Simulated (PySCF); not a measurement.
## Excited-state calculation of GeSiPH₇O

System: GeSiPH₇O.
Method: TDDFT PBE0/def2-SVPD, vertical, gas phase, core orbitals frozen in the response (PySCF 2.14.0).

The geometry comes from this level: GFN2-xTB.

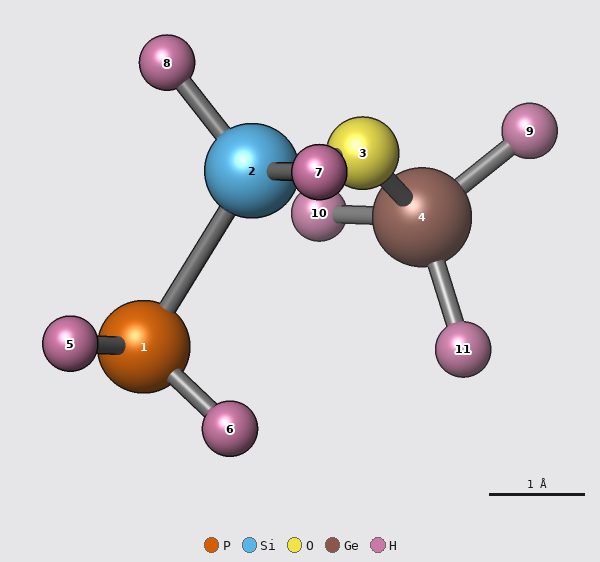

Fig. 1: The structure as given in the input (ball-and-stick view, seen at a tilt; atoms are numbered from 1 in the order of the input). Sticks mark near contacts.

Input
```
{"job": {"kind": "uv", "xc": "PBE0", "basis": "def2-SVPD", "nstates": 6, "ntriplets": 2}, "charge": 0, "multiplicity": 1}
P     -1.986597    -0.504934    -0.393692
Si    -0.512186     1.176686    -0.252986
O      0.963073     0.558191     0.026361
Ge     1.827244    -0.947816     0.164275
H     -3.102990     0.305831    -0.471695
H     -2.127664    -0.675955     0.973766
H     -0.726995     2.100694     0.861564
H     -0.455450     1.857057    -1.547304
H      3.224376    -0.483958     0.420949
H      1.668555    -1.686687    -1.127859
H      1.234058    -1.696437     1.320656
```

The first line tells a small driver script what to run in PySCF; the rest is the geometry in Å.

Hardware: 1 CPU thread, shared host.

Command:
```bash
OMP_NUM_THREADS=1 python <driver script> task.json out
```

Output
```
coarse grid: 42728 points
cycle   1  E = -2786.0941940968  dE = -3.480e-01  |g| = 8.261e-01  |ddm| = 4.018e+00
cycle   2  E = -2785.7735058178  dE =  3.207e-01  |g| = 1.507e+00  |ddm| = 2.399e+00
cycle   3  E = -2786.2085410390  dE = -4.350e-01  |g| = 1.475e-01  |ddm| = 1.684e+00
cycle   4  E = -2786.2121992800  dE = -3.658e-03  |g| = 4.890e-02  |ddm| = 2.520e-01
cycle   5  E = -2786.2124846871  dE = -2.854e-04  |g| = 3.921e-03  |ddm| = 4.960e-02
cycle   6  E = -2786.2124893839  dE = -4.697e-06  |g| = 9.831e-04  |ddm| = 9.440e-03
final grid: 85704 points
cycle   7  E = -2786.2124592576  dE = -1.265e-07  |g| = 9.276e-04  |ddm| = 7.286e-03
cycle   8  E = -2786.2124592608  dE = -3.190e-09  |g| = 9.191e-04  |ddm| = 3.883e-03
cycle   9  E = -2786.2124595483  dE = -2.875e-07  |g| = 4.542e-05  |ddm| = 1.897e-03
cycle  10  E = -2786.2124595489  dE = -6.139e-10  |g| = 8.477e-06  |ddm| = 9.045e-05
```

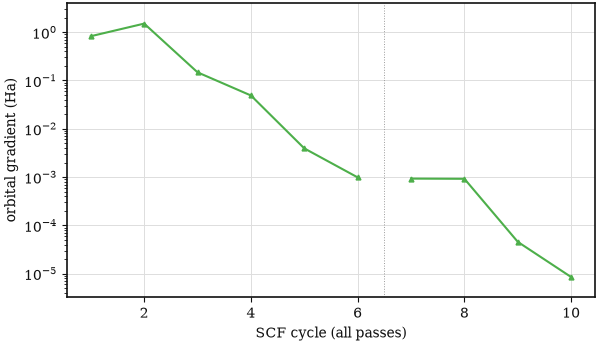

Fig. 2: Convergence of the self-consistent field: orbital gradient against the SCF cycle. The dotted line marks the change from a coarse to the final integration grid. The first 6 cycles use a coarse grid, the final grid takes over at cycle 7, and the field converges after 10 cycles in all.

```
converged SCF energy = -2786.2124595489

Static polarisability (au): isotropic 84.965, principal 74.460 85.283 95.151

Singlet excitations
state   eV       nm        f      main configurations
  1   5.9047    210.0   0.02639   H->L 0.90
  2   6.4758    191.5   0.00988   H->L+1 0.62, H->L+2 0.25
  3   6.6078    187.6   0.00344   H-1->L 0.85
  4   6.7029    185.0   0.01550   H->L+2 0.63, H->L+1 0.15, H->L+4 0.09
  5   7.0920    174.8   0.02353   H-2->L 0.64, H->L+4 0.14, H->L+3 0.13
  6   7.1673    173.0   0.20230   H->L+3 0.69, H-2->L 0.16

Triplet excitations (Tamm-Dancoff, eV): 5.3173 5.6986
```

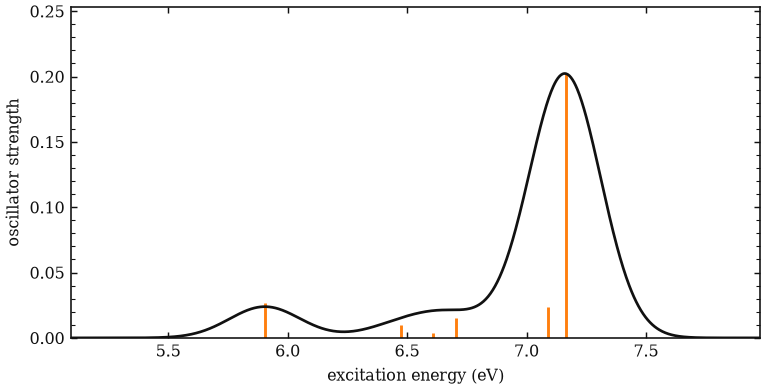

Fig. 3: Computed excitations as sticks (degenerate states added up, dark ones marked on the axis), with a Gaussian envelope of 0.35 eV full width at half maximum, scaled to the tallest. Of the 6 states the lowest lies at 5.90 eV (f = 0.026); the strongest line is at 7.17 eV, or 173 nm (f = 0.202).

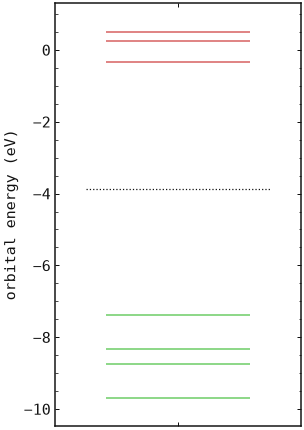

Fig. 4: Orbital energies near the frontier; the dotted line parts filled from empty levels, and levels within 0.02 eV of each other stand side by side. Highest filled −7.39 eV, lowest empty −0.34 eV, 7.05 eV apart.

Key numbers

| quantity | value |
| --- | --- |
| outcome | converged |
| total energy | −2786.212460 hartree |
| HOMO | −7.39 eV |
| LUMO | −0.34 eV |
| dipole moment | 0.72 D |
| mean polarisability | 84.96 a.u. |
| lowest singlet excitation | 5.90 eV |
| wall time | 14 s |
| peak memory | 0.69 GiB |

Remarks

Spin–orbit coupling is left out, which matters for the heavy atoms.

Hardware: one thread of Arm Neoverse V2. The machine was shared with other jobs.
